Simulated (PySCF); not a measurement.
**C4H10OSi: a tour of settings**

Aim: see how C4H10OSi (`CCO[SiH]1CC1`) answers to the choice of functional, basis, grid and SCF options, and what happens with inputs that are wrong on purpose.

Programs: PySCF 2.14.0, with density-fitted response routines of our own. Each step states its level of theory. These are calculated values for one molecule, in the gas phase or a continuum, unless marked as measured. Atoms count from 0, in the outputs and in this text.

### Step 1. Starting geometry

16 atoms, charge 0, multiplicity 1; geometry from: GFN2-xTB.

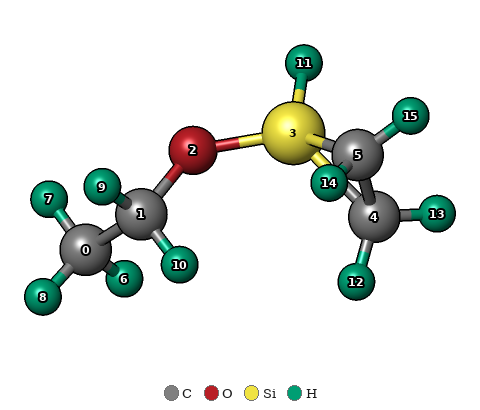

The starting geometry (carbon grey, oxygen red, silicon yellow, hydrogen teal), atoms numbered; sticks join atoms by distance.

### Step 2. Shielding tensors: revPBE/6-31G*

The job: settings as JSON, then the geometry in Å.

```
{"job": {"kind": "nmr", "xc": "revPBE", "basis": "6-31G*", "pop": false}, "charge": 0, "multiplicity": 1}
C      2.510490    -0.708899    -0.682866
C      1.429637     0.328179    -0.413006
O      0.788263     0.041413     0.799714
Si    -0.777177    -0.064312     1.198657
C     -2.163075    -0.431499    -0.018086
C     -2.124107     1.040021     0.488697
H      2.062303    -1.693257    -0.792573
H      3.208172    -0.737929     0.150087
H      3.049385    -0.457838    -1.592514
H      1.876629     1.326505    -0.330436
H      0.708301     0.343375    -1.236336
H     -0.694058    -0.545115     2.553561
H     -1.968182    -0.564782    -1.075386
H     -3.036611    -0.994424     0.279901
H     -1.898947     1.785863    -0.264514
H     -2.978622     1.341642     1.077978
```

Method: GIAO revPBE/6-31G* NMR shielding, non-relativistic, gas phase.

Started as:

```bash
$ OMP_NUM_THREADS=1 python probes_run.py task.json out
```

The driver reads the jobs from task.json and runs them one after another.

The program printed:

```text
coarse grid: 13256 points
cycle   1  E = -522.8810347688  dE =  5.428e-01  |g| = 8.818e-01  |ddm| = 3.544e+00
cycle   2  E = -522.4611679331  dE =  4.199e-01  |g| = 1.622e+00  |ddm| = 2.606e+00
cycle   3  E = -523.0527061070  dE = -5.915e-01  |g| = 2.159e-01  |ddm| = 1.898e+00
cycle   4  E = -523.0613446828  dE = -8.639e-03  |g| = 8.982e-02  |ddm| = 2.830e-01
cycle   5  E = -523.0632765126  dE = -1.932e-03  |g| = 2.538e-02  |ddm| = 1.223e-01
cycle   6  E = -523.0634592233  dE = -1.827e-04  |g| = 7.652e-03  |ddm| = 3.747e-02
cycle   7  E = -523.0634744568  dE = -1.523e-05  |g| = 1.054e-03  |ddm| = 7.474e-03
cycle   8  E = -523.0634747346  dE = -2.778e-07  |g| = 2.963e-04  |ddm| = 1.627e-03
final grid: 121688 points
cycle   9  E = -522.9797107503  dE =  5.829e-06  |g| = 1.865e-02  |ddm| = 2.889e-02
cycle  10  E = -522.9794635838  dE =  2.472e-04  |g| = 3.778e-02  |ddm| = 4.842e-02
cycle  11  E = -522.9797854342  dE = -3.219e-04  |g| = 4.766e-03  |ddm| = 3.692e-02
cycle  12  E = -522.9797911834  dE = -5.749e-06  |g| = 4.590e-04  |ddm| = 5.451e-03
cycle  13  E = -522.9797912512  dE = -6.775e-08  |g| = 1.306e-04  |ddm| = 8.297e-04
cycle  14  E = -522.9797912559  dE = -4.725e-09  |g| = 3.072e-05  |ddm| = 1.726e-04
cycle  15  E = -522.9797912561  dE = -2.207e-10  |g| = 1.122e-05  |ddm| = 4.212e-05
converged SCF energy = -522.9797912561

GIAO shielding tensors (ppm)
atom      isotropic    diamagn.    paramagn.     s11        s22        s33       span
  0 C      172.313     248.305     -75.992    156.130    170.334    190.475     34.345
  1 C      132.090     242.859    -110.769    101.440    121.489    173.341     71.901
  2 O      328.896     389.182     -60.286    276.662    303.176    406.849    130.187
  3 Si     458.612     883.924    -425.312    326.865    371.236    677.735    350.870
  4 C      193.136     254.092     -60.956    172.876    196.533    210.000     37.125
  5 C      191.318     254.643     -63.325    173.089    190.587    210.279     37.190
  6 H       31.217      30.331       0.887     27.757     30.631     35.263      7.506
  7 H       31.120      29.462       1.658     27.772     29.523     36.065      8.293
  8 H       31.618      29.319       2.300     27.955     29.020     37.881      9.926
  9 H       28.479      29.922      -1.443     23.548     28.266     33.621     10.073
 10 H       28.657      32.075      -3.418     22.422     30.646     32.903     10.481
 11 H       27.437      30.366      -2.929     21.942     25.720     34.649     12.707
 12 H       31.242      32.441      -1.199     27.393     28.980     37.353      9.960
 13 H       31.963      30.606       1.357     26.567     28.974     40.348     13.781
 14 H       31.346      32.078      -0.732     27.185     29.273     37.579     10.393
 15 H       31.965      30.283       1.682     26.566     28.911     40.417     13.852
```

Wall time 22 s (1 thread of Arm Neoverse V1, shared host); peak memory 0.49 GiB.

The references, computed at this level on geometries of the same kind, shield at (ppm): 1H TMS 32.45, 13C TMS 192.2, 29Si TMS 403.0, 17O H2O 320.2. Their shielding less the atom's gives the shift. The references are single molecules in the gas phase, so shifts against H2O, NH3, PH3, H3PO4 or CFCl3 are not on the usual liquid scales and can be off by tens of ppm. Atoms listed in one row are averaged.

```csv
atoms,environment,σ (ppm),δ (ppm)
C1,sp3 CH2 bonded to O,132.1,60.1
C0,methyl carbon,172.3,19.9
"C4, C5",three-membered-ring carbon,192.2,0.0
H11,"hydrogen on a silicon bonded to 2 C, O, in a 3-membered ring",27.44,5.01
"H9, H10",hydrogen on an sp3 CH2 bonded to O,28.57,3.88
"H12, H14",hydrogen on a three-membered-ring carbon,31.29,1.15
"H6, H7, H8",hydrogen on a methyl carbon,31.32,1.13
"H13, H15",hydrogen on a three-membered-ring carbon,31.96,0.48
O2,"oxygen bonded to C, Si",328.9,-8.7
Si3,"silicon bonded to 2 C, O, H, in a 3-membered ring",458.6,-55.6
```

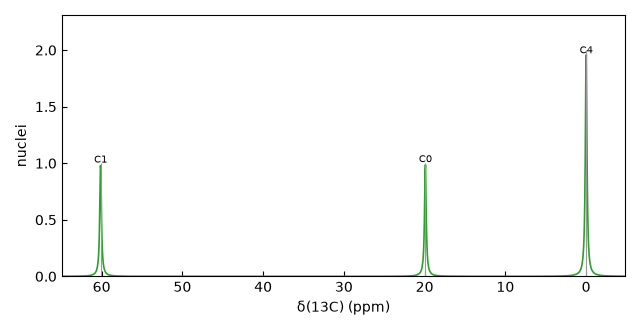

13C lines at the computed shifts, without couplings. Lines are broadened to a width of 0.24 ppm (Lorentzian).

Ring of atoms Si3, C4, C5: NICS(0) -18.5, NICS(1) -5.4, NICS(1)zz -9.9 ppm (means of both faces; NICS(1) differs between them: -6.5 and -4.2). The ring holds saturated atoms, so no π current runs round it: these values come from its σ bonds, any local π bonds and neighbouring rings, and say nothing of aromaticity.

The two faces differ (NICS(1)zz -12.7 and -7.1 ppm, in the same order).

Orbitals, density, ELF and potential are computed afterwards from the orbital file.

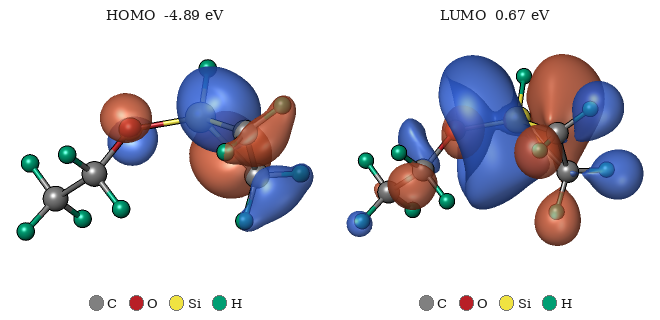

revPBE/6-31G* orbitals near the gap, drawn at the value that encloses 70 % of each; the two colours are the two signs.

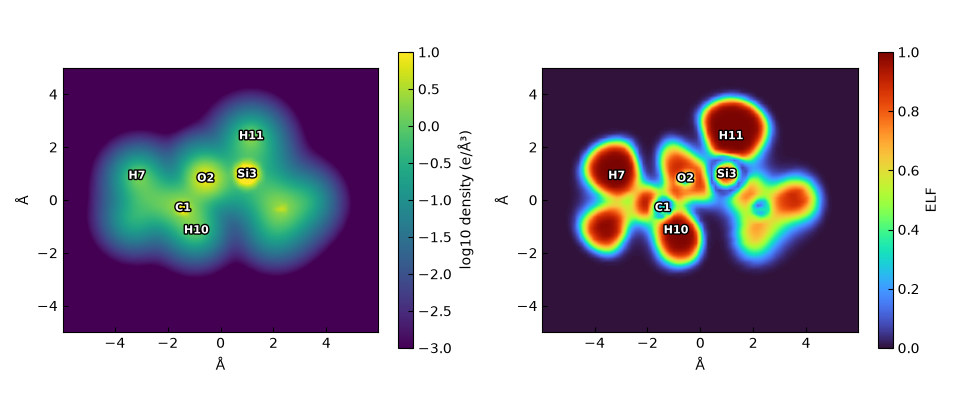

Density (left) and ELF (right) in a plane through or near 6 of the atoms.

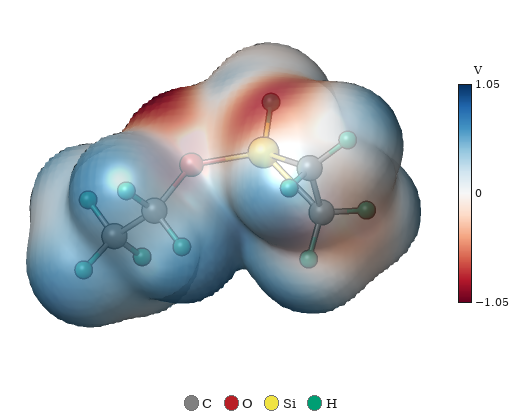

Electrostatic potential on the surface of density 0.002 e/bohr³; red is low, blue high. It runs from -1.05 V near O2 to 0.73 V near H10.

### Step 3. Shielding tensors: PBE0/aug-cc-pVDZ

The job, as its differences from that of step 2:

```diff
@@ -1,2 +1,2 @@
-{"job": {"kind": "nmr", "xc": "revPBE", "basis": "6-31G*", "pop": false}, "charge": 0, "multiplicity": 1}
+{"job": {"kind": "nmr", "xc": "PBE0", "basis": "aug-cc-pVDZ", "pop": true, "scf": {"max_cycle": 3}}, "charge": 0, "multiplicity": 1}
 C      2.510490    -0.708899    -0.682866
```

Level: GIAO PBE0/aug-cc-pVDZ NMR shielding, non-relativistic, gas phase.

The program printed:

```text
final grid: 121688 points
cycle   1  E = -522.6599051015  dE =  6.726e-01  |g| = 7.037e-01  |ddm| = 9.358e+00
cycle   2  E = -522.5417859109  dE =  1.181e-01  |g| = 1.041e+00  |ddm| = 2.746e+00
cycle   3  E = -522.7639079801  dE = -2.221e-01  |g| = 1.171e-01  |ddm| = 1.527e+00
SCF not converged, last energy = -522.7639079801
```

Wall time 9.7 s (1 thread of Arm Neoverse V1, shared host); peak memory 0.8 GiB.

Diagnosis: The cap of 3 cycles ended the SCF at a gradient of 1.2e-01. Cure: raise the cap. Numbers printed on the way are no properties of the molecule.

### Step 4. Shielding tensors: KT2/pcSseg-1

The job, as its differences from that of step 3:

```diff
@@ -1,2 +1,2 @@
-{"job": {"kind": "nmr", "xc": "PBE0", "basis": "aug-cc-pVDZ", "pop": true, "scf": {"max_cycle": 3}}, "charge": 0, "multiplicity": 1}
+{"job": {"kind": "nmr", "xc": "KT2", "basis": "pcSseg-1", "pop": false, "scf": {"conv": 1e-08}}, "charge": 0, "multiplicity": 1}
 C      2.510490    -0.708899    -0.682866
```

Method: GIAO KT2/pcSseg-1 NMR shielding, non-relativistic, gas phase.

The program printed:

```text
final grid: 121688 points
cycle   1  E = -529.3032983608  dE =  5.840e-01  |g| = 9.161e-01  |ddm| = 3.511e+00
cycle   2  E = -528.8044890654  dE =  4.988e-01  |g| = 1.761e+00  |ddm| = 2.770e+00
cycle   3  E = -529.4708037896  dE = -6.663e-01  |g| = 2.629e-01  |ddm| = 2.242e+00
cycle   4  E = -529.4840939421  dE = -1.329e-02  |g| = 1.131e-01  |ddm| = 3.573e-01
cycle   5  E = -529.4872557362  dE = -3.162e-03  |g| = 2.772e-02  |ddm| = 1.404e-01
cycle   6  E = -529.4874503657  dE = -1.946e-04  |g| = 9.306e-03  |ddm| = 3.915e-02
cycle   7  E = -529.4874728403  dE = -2.247e-05  |g| = 1.479e-03  |ddm| = 8.613e-03
cycle   8  E = -529.4874733164  dE = -4.761e-07  |g| = 4.340e-04  |ddm| = 2.168e-03
cycle   9  E = -529.4874733709  dE = -5.449e-08  |g| = 1.097e-04  |ddm| = 6.367e-04
cycle  10  E = -529.4874733737  dE = -2.846e-09  |g| = 3.408e-05  |ddm| = 1.415e-04
converged SCF energy = -529.4874733737

GIAO shielding tensors (ppm)
atom      isotropic    diamagn.    paramagn.     s11        s22        s33       span
  0 C      164.657     247.920     -83.262    146.177    162.585    185.211     39.034
  1 C      122.036     246.280    -124.244     89.589    110.407    166.113     76.524
  2 O      329.608     398.001     -68.394    263.622    305.066    420.135    156.513
  3 Si     432.106     884.636    -452.530    287.581    335.674    673.063    385.481
  4 C      188.101     258.205     -70.104    165.917    192.806    205.578     39.661
  5 C      186.086     258.861     -72.775    166.451    186.041    205.765     39.314
  6 H       30.376      30.535      -0.159     26.837     29.500     34.792      7.955
  7 H       30.180      28.512       1.668     26.741     28.387     35.412      8.671
  8 H       30.700      27.918       2.782     26.815     27.724     37.560     10.746
  9 H       27.638      30.093      -2.455     22.472     27.293     33.149     10.677
 10 H       27.964      33.373      -5.409     21.905     29.698     32.288     10.384
 11 H       26.797      29.805      -3.008     21.410     25.151     33.830     12.420
 12 H       30.372      33.880      -3.508     26.423     28.219     36.476     10.053
 13 H       31.192      31.143       0.049     25.671     28.070     39.834     14.163
 14 H       30.478      33.404      -2.926     26.203     28.537     36.695     10.492
 15 H       31.196      30.637       0.559     25.685     28.016     39.887     14.202
```

Wall time 23 s (1 thread of Arm Neoverse V1, shared host); peak memory 0.63 GiB.

This run: δ C1 63.6, C0 20.9, C4 -1.5, O2 2.7, H11 4.83, H9 3.82 ppm (means over like atoms).

### Step 5. Spin-spin couplings: KT2/aug-cc-pVDZ in chloroform

The job, as its differences from that of step 4:

```diff
@@ -1,2 +1,2 @@
-{"job": {"kind": "nmr", "xc": "KT2", "basis": "pcSseg-1", "pop": false, "scf": {"conv": 1e-08}}, "charge": 0, "multiplicity": 1}
+{"job": {"kind": "j", "xc": "KT2", "basis": "aug-cc-pVDZ", "solvent": "chloroform"}, "charge": 0, "multiplicity": 1}
 C      2.510490    -0.708899    -0.682866
```

Method: KT2/aug-cc-pVDZ indirect spin-spin coupling, non-relativistic, IEF-PCM chloroform.

The program printed:

```text
coarse grid: 13256 points
cycle   1  E = -529.3309548215  dE =  6.055e-01  |g| = 8.757e-01  |ddm| = 1.108e+01
cycle   2  E = -528.8261907575  dE =  5.048e-01  |g| = 1.730e+00  |ddm| = 4.361e+00
cycle   3  E = -529.4932437613  dE = -6.671e-01  |g| = 2.435e-01  |ddm| = 2.879e+00
cycle   4  E = -529.5052703623  dE = -1.203e-02  |g| = 1.004e-01  |ddm| = 6.231e-01
cycle   5  E = -529.5077783455  dE = -2.508e-03  |g| = 2.631e-02  |ddm| = 2.523e-01
cycle   6  E = -529.5079615864  dE = -1.832e-04  |g| = 7.637e-03  |ddm| = 6.829e-02
cycle   7  E = -529.5079766581  dE = -1.507e-05  |g| = 1.077e-03  |ddm| = 1.615e-02
cycle   8  E = -529.5079769065  dE = -2.484e-07  |g| = 2.926e-04  |ddm| = 2.570e-03
final grid: 121688 points
cycle   9  E = -529.5478265864  dE = -1.089e-04  |g| = 1.087e-02  |ddm| = 4.334e-01
cycle  10  E = -529.5477668387  dE =  5.975e-05  |g| = 1.842e-02  |ddm| = 6.297e-02
cycle  11  E = -529.5478579289  dE = -9.109e-05  |g| = 1.120e-03  |ddm| = 3.991e-02
cycle  12  E = -529.5478582533  dE = -3.244e-07  |g| = 2.894e-04  |ddm| = 3.032e-03
cycle  13  E = -529.5478582732  dE = -1.988e-08  |g| = 4.730e-05  |ddm| = 5.882e-04
cycle  14  E = -529.5478582734  dE = -2.493e-10  |g| = 3.536e-05  |ddm| = 1.607e-04
cycle  15  E = -529.5478582737  dE = -2.625e-10  |g| = 8.964e-06  |ddm| = 6.772e-05
converged SCF energy = -529.5478582737

Indirect spin-spin couplings (Hz)
  i      j    bonds     total        FC       PSO       DSO        SD
  0 C    1 C    1     72.656    73.015    -0.560     0.200         -
  0 C    2 O    2     -4.717    -4.891     0.188    -0.014         -
  0 C    3 Si   3     -2.361    -2.332    -0.080     0.045     0.006
  0 C    6 H    1    140.693   139.125     0.883     0.685         -
  0 C    7 H    1    140.605   139.052     0.874     0.678         -
  0 C    8 H    1    136.081   134.490     0.948     0.643         -
  0 C    9 H    2     -3.482    -3.321     0.033    -0.194         -
  0 C   10 H    2     -3.718    -3.572     0.019    -0.165         -
  0 C   11 H    4     -0.228    -0.140     0.128    -0.216         -
  0 C   15 H    5     -0.172    -0.080     0.160    -0.253         -
  1 C    2 O    1      7.739     8.807    -0.912    -0.157         -
  1 C    3 Si   2      4.008     3.775     0.242     0.048    -0.056
  1 C    4 C    3     -0.059    -0.041    -0.008    -0.009         -
  1 C    5 C    3     -0.154    -0.151     0.011    -0.014         -
  1 C    6 H    2     -5.768    -5.661    -0.000    -0.107         -
  1 C    7 H    2     -5.936    -5.839     0.019    -0.115         -
  1 C    8 H    2      0.297     0.294     0.123    -0.120         -
  1 C    9 H    1    147.221   146.299    -0.080     1.002         -
  1 C   10 H    1    143.238   142.223    -0.043     1.058         -
  1 C   11 H    3      4.676     4.975     0.194    -0.493         -
  1 C   15 H    4     -0.185    -0.065     0.164    -0.284         -
  2 O    3 Si   1    -23.224   -18.502    -4.570     0.068    -0.220
  2 O    4 C    2     -0.751    -0.545    -0.241     0.035         -
  2 O    5 C    2     -1.251    -1.044    -0.242     0.035         -
  2 O    6 H    3     -1.117    -1.015    -0.055    -0.047         -
  2 O    7 H    3     -1.313    -1.158    -0.080    -0.075         -
  2 O    8 H    3    -10.711   -10.875    -0.059     0.224         -
  2 O    9 H    2     -3.242    -2.716    -0.552     0.025         -
  2 O   10 H    2      0.074     0.626    -0.597     0.045         -
  2 O   11 H    2    -18.947   -18.878    -0.118     0.049         -
  2 O   12 H    3     -0.540    -0.466    -0.124     0.051         -
  2 O   13 H    3     -0.139    -0.261    -0.119     0.241         -
  2 O   14 H    3     -0.241    -0.171    -0.115     0.044         -
  2 O   15 H    3     -0.320    -0.432    -0.127     0.239         -
  3 Si   4 C    1    -26.626   -28.196     1.130    -0.097     0.537
  3 Si   5 C    1    -27.083   -28.644     1.109    -0.096     0.548
  3 Si   6 H    4      0.262     0.266    -0.046     0.053    -0.011
  3 Si   7 H    4      0.590     0.624    -0.179     0.183    -0.037
  3 Si   8 H    4     -1.380    -1.380    -0.214     0.236    -0.022
  3 Si   9 H    3     -2.457    -2.426    -0.202     0.244    -0.073
  3 Si  10 H    3     -5.055    -5.033     0.002    -0.031     0.008
  3 Si  11 H    1   -250.736  -251.167     0.972    -0.390    -0.151
  3 Si  12 H    2      5.396     5.170    -0.047     0.165     0.108
  3 Si  13 H    2      4.556     4.397    -0.148     0.172     0.135
  3 Si  14 H    2      5.531     5.277    -0.037     0.164     0.126
  3 Si  15 H    2      4.810     4.657    -0.151     0.175     0.130
  4 C    5 C    1     20.620    19.828     0.596     0.195         -
  4 C    8 H    5     -0.180    -0.133     0.096    -0.143         -
  4 C    9 H    4      0.199     0.276     0.150    -0.227         -
  4 C   11 H    2      2.875     3.237     0.081    -0.444         -
  4 C   12 H    1    150.495   148.814     0.849     0.832         -
  4 C   13 H    1    149.950   148.310     0.834     0.806         -
  4 C   14 H    2     -5.063    -5.320     0.469    -0.212         -
  4 C   15 H    2     -4.596    -4.859     0.485    -0.223         -
  5 C   11 H    2      3.778     4.144     0.085    -0.451         -
  5 C   12 H    2     -5.062    -5.321     0.469    -0.210         -
  5 C   13 H    2     -4.618    -4.881     0.487    -0.224         -
  5 C   14 H    1    150.728   149.056     0.845     0.827         -
  5 C   15 H    1    150.303   148.661     0.839     0.803         -
  6 H    7 H    2    -13.707   -13.267     2.097    -2.538         -
  6 H    8 H    2    -14.600   -14.086     2.200    -2.713         -
  6 H    9 H    3     11.006    11.880     1.968    -2.842         -
  6 H   10 H    3      4.266     4.229     0.315    -0.278         -
  6 H   11 H    5     -0.152     0.108     0.222    -0.482         -
  6 H   12 H    6      0.164    -0.005    -0.343     0.512         -
  6 H   14 H    6     -0.160     0.007     0.340    -0.507         -
  6 H   15 H    6     -0.346    -0.002     0.544    -0.888         -
  7 H    8 H    2    -14.756   -14.230     2.210    -2.737         -
  7 H    9 H    3      3.772     3.822     0.444    -0.493         -
  7 H   10 H    3     10.901    11.758     1.938    -2.795         -
  7 H   13 H    6     -0.307     0.006     0.566    -0.878         -
  7 H   14 H    6     -0.224     0.002     0.507    -0.732         -
  7 H   15 H    6     -0.291     0.053     0.593    -0.937         -
  8 H    9 H    3      1.313     1.310     0.415    -0.413         -
  8 H   10 H    3      1.073     1.060     0.424    -0.411         -
  8 H   13 H    6     -0.283    -0.022     0.554    -0.815         -
  8 H   15 H    6     -0.212     0.085     0.601    -0.897         -
  9 H   10 H    2    -11.483   -11.122     1.528    -1.889         -
  9 H   11 H    4     -1.043    -0.359     0.837    -1.521         -
  9 H   12 H    5     -0.205    -0.045     0.405    -0.565         -
  9 H   13 H    5     -0.592    -0.116     0.837    -1.312         -
  9 H   14 H    5      0.245     0.094    -0.253     0.404         -
  9 H   15 H    5     -0.411    -0.081     0.556    -0.886         -
 10 H   11 H    4     -1.768    -0.621     0.807    -1.953         -
 10 H   12 H    5      0.554    -0.091    -1.395     2.040         -
 10 H   13 H    5     -0.396    -0.124     0.454    -0.726         -
 10 H   14 H    5      0.402    -0.048    -0.927     1.377         -
 10 H   15 H    5     -0.377    -0.037     0.561    -0.901         -
 11 H   12 H    3     -1.887    -0.486     0.947    -2.347         -
 11 H   13 H    3      0.182     0.606     0.303    -0.727         -
 11 H   14 H    3     -1.785    -0.369     0.951    -2.367         -
 11 H   15 H    3     -0.079     0.361     0.317    -0.758         -
 12 H   13 H    2    -12.864   -12.623     2.323    -2.564         -
 12 H   14 H    3     11.757    11.418     0.300     0.039         -
 12 H   15 H    3      5.636     6.235     1.714    -2.313         -
 13 H   14 H    3      6.017     6.621     1.726    -2.330         -
 13 H   15 H    3     12.482    12.145     0.368    -0.030         -
 14 H   15 H    2    -12.802   -12.556     2.336    -2.582         -
```

Wall time 28 s (1 thread of Arm Neoverse V1, shared host); peak memory 0.82 GiB.

This basis has no tight s functions, so the Fermi-contact terms are rough.

Couplings of 1 Hz or more over one to four bonds, nine at most for each number, with means over like pairs (isotopes 13C, 1H, 17O, 29Si):

```csv
pair,bonds,J (Hz),Fermi contact (Hz),dihedral (°)
Si3–H11,1,-250.7,-251.2,–
C4–H12,1,150.6,148.9,–
C4–H13,1,150.1,148.5,–
C1–H9,1,145.2,144.3,–
C0–H6,1,139.1,137.6,–
C0–C1,1,72.7,73.0,–
Si3–C4,1,-26.9,-28.4,–
O2–Si3,1,-23.2,-18.5,–
C4–C5,1,20.6,19.8,–
O2–H11,2,-18.9,-18.9,–
H6–H7,2,-14.4,-13.9,–
H12–H13,2,-12.8,-12.6,–
H9–H10,2,-11.5,-11.1,–
Si3–H12,2,5.5,5.2,–
C4–H14,2,-5.1,-5.3,–
C0–O2,2,-4.7,-4.9,–
Si3–H13,2,4.7,4.5,–
C4–H15,2,-4.6,-4.9,–
H13–H15,3,12.5,12.1,0
H12–H14,3,11.8,11.4,0
H12–H15,3,5.8,6.4,130
H6–H9,3,5.4,5.7,–
C1–H11,3,4.7,5.0,173
O2–H6,3,-4.4,-4.3,–
Si3–H9,3,-3.8,-3.7,–
C0–Si3,3,-2.4,-2.3,-131
H11–H12,3,-1.8,-0.4,-144
H9–H11,4,-1.4,-0.5,–
```

Means hide unlike values in this fixed geometry: H6–H9 from 1.1 to 11.0 Hz; O2–H6 from -10.7 to -1.1 Hz. They hold only if the pairs exchange fast.

The spin-dipole term was solved for some atoms only; pairs without it lack that part.

The response was solved for the nuclei of C, H, Si alone, so couplings that need other nuclei can be missing.

Quadrupole couplings from the field gradients of the same density:

```csv
atom,isotope,eQq/h (MHz),η
O2,17O,-8.989,0.41
```

Joined with the shifts from before (revPBE/6-31G*, unscaled), the couplings predict the line list below for 400 MHz.

1H NMR δ 5.01 (quint, J = 1.6 Hz, 1H), 3.88 (qd, J = 5.4, 1.4 Hz, 2H), 1.15 (m, 2H), 1.13 (t, J = 5.4 Hz, 3H), 0.48 (m, 2H). The letters are first-order; like nuclei with unlike couplings give more lines.

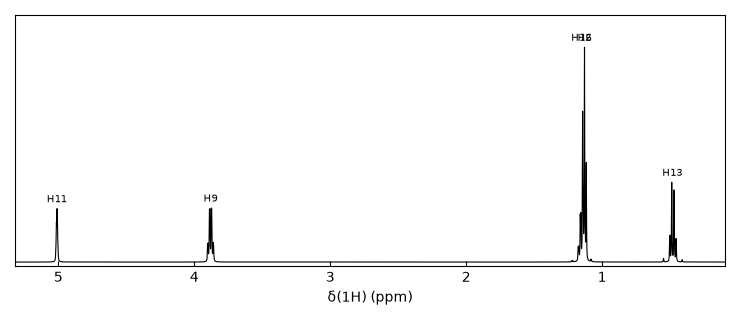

Simulated proton spectrum at 400 MHz, by exact diagonalisation of each spin system; lines 1.2 Hz wide, exchangeable protons uncoupled.

(Continued in part 2 of 2.)
